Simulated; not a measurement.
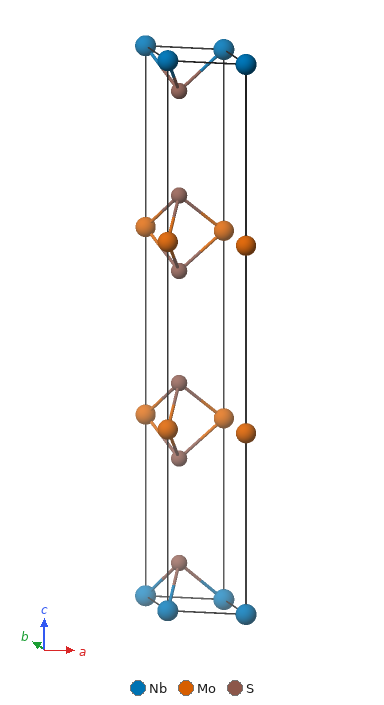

This ball-and-stick model is shown slightly off an axis. The edges of the conventional unit cell are marked. Cell: a = 3.24 Å, b = 3.24 Å, c = 22.52 Å, α = 90.00°, β = 90.00°, γ = 120.00°.

The model was built from a structure type filled with these elements by a generator (whether the compound takes this form wasn't checked). Earlier steps of the study, as a rule a relaxation of our own, may have changed the cell and positions, so they can lie some per cent off the listed ones. An electronic-structure calculation with the program was run on it.

Characterise what is shown.

Its composition is NbMo2S6. Its lattice is primitive hexagonal, its space group P-6m2 (No. 187). The cell has 9 atoms, namely 1 Nb, 2 Mo, 6 S. The Nb atoms are each bonded to six S in a trigonal prismatic arrangement at about 2.5 Å. About every Mo there are six S in a trigonal prismatic arrangement at about 2.4 Å. S takes three kinds of site: 2h with three Mo in a trigonal pyramidal arrangement at about 2.4 Å; 2h with three Nb in a trigonal pyramidal arrangement at about 2.5 Å; 2h with three Mo in a trigonal pyramidal arrangement at about 2.4 Å. Not all metal-metal contacts are counted. The bonds build NbS2 and MoS2 layers parallel to (001).

Setup: DFT PBEsol, scalar-relativistic, plane waves, PAW; wavefunction cutoff 420 eV, Brillouin-zone sampling on a 12×12×2 mesh, Gaussian smearing of 0.1 eV, no spin polarisation.

Is the electronic structure metallic or gapped?

A metal: bands cross the Fermi level.

Predict the Bader charges.

Nb +1.56 e; Mo +1.22 e; S -0.78 to -0.60 e.

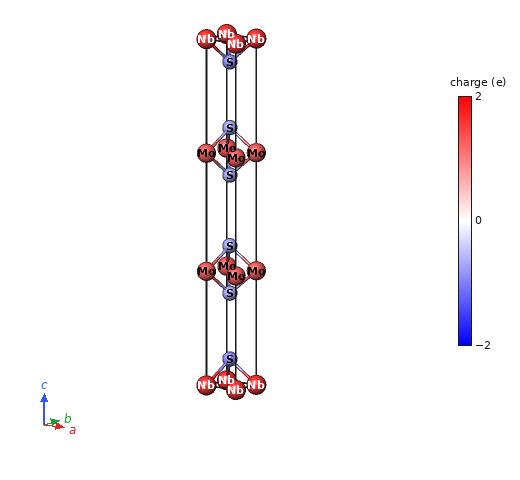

The atoms coloured by those charges. The run's cell of 9 atoms is drawn.

Can this geometry be taken as optimised?

No. The largest force is 0.36 eV/Å, on S. The pressure is -3.4 GPa, so the cell would contract.

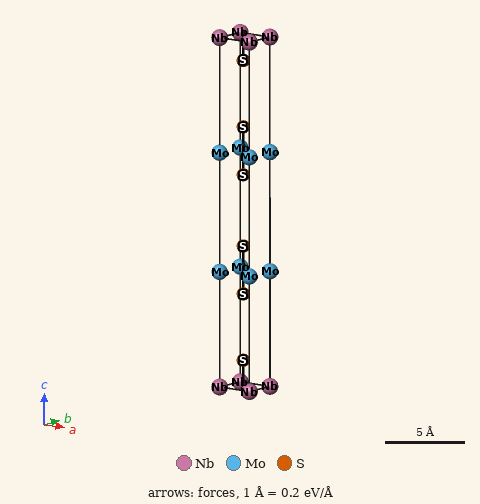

The forces as arrows. The run's cell of 9 atoms is drawn.
